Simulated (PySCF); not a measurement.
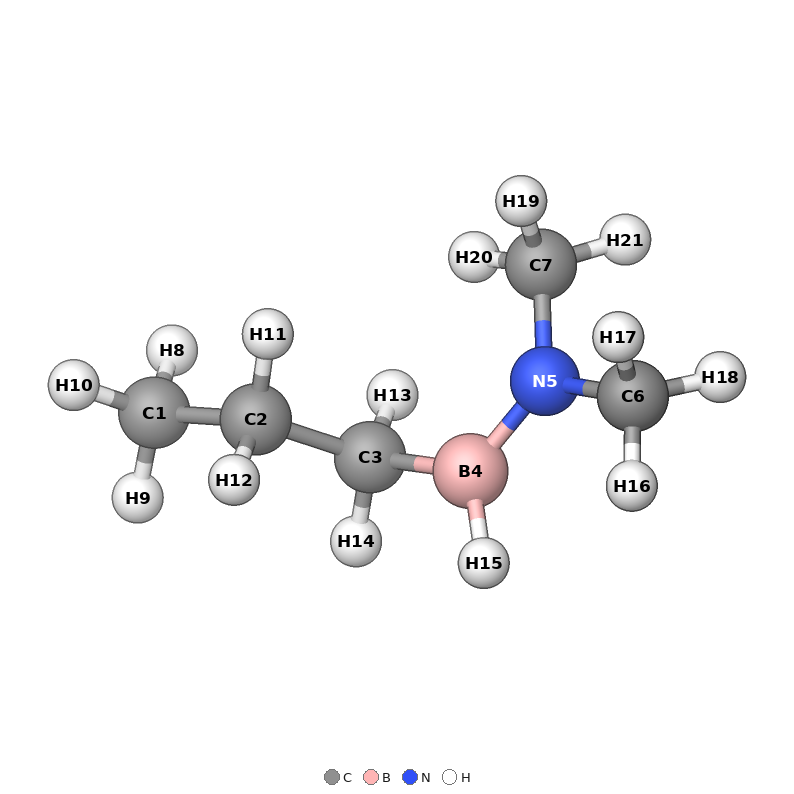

The computed structure is the end point of a PBE0-D3(BJ)/def2-SVP optimisation. No frequency run is at hand to confirm it as a minimum. Level of theory: B3LYP/pcJ-1 indirect spin-spin coupling, non-relativistic, gas phase (PySCF 2.14.0). Isotopes: 11B, 13C, 1H, 15N.

Give the spin–spin coupling constants of these pairs, with the number of bonds between them: B4/C6, N5/H21, B4/H12, B4/H20.

```
   pair  bonds apart  J (Hz)
 B4, C6            2     3.6
N5, H21            2     0.8
B4, H12            3     2.2
B4, H20            3     2.9
```

The B3LYP/pcJ-1 indirect spin-spin coupling run behind this (21 atoms in its input) took 2.3 min on one thread of Arm Neoverse V2, with a peak memory of 1.5 GiB. The host was shared, so the time is rough.
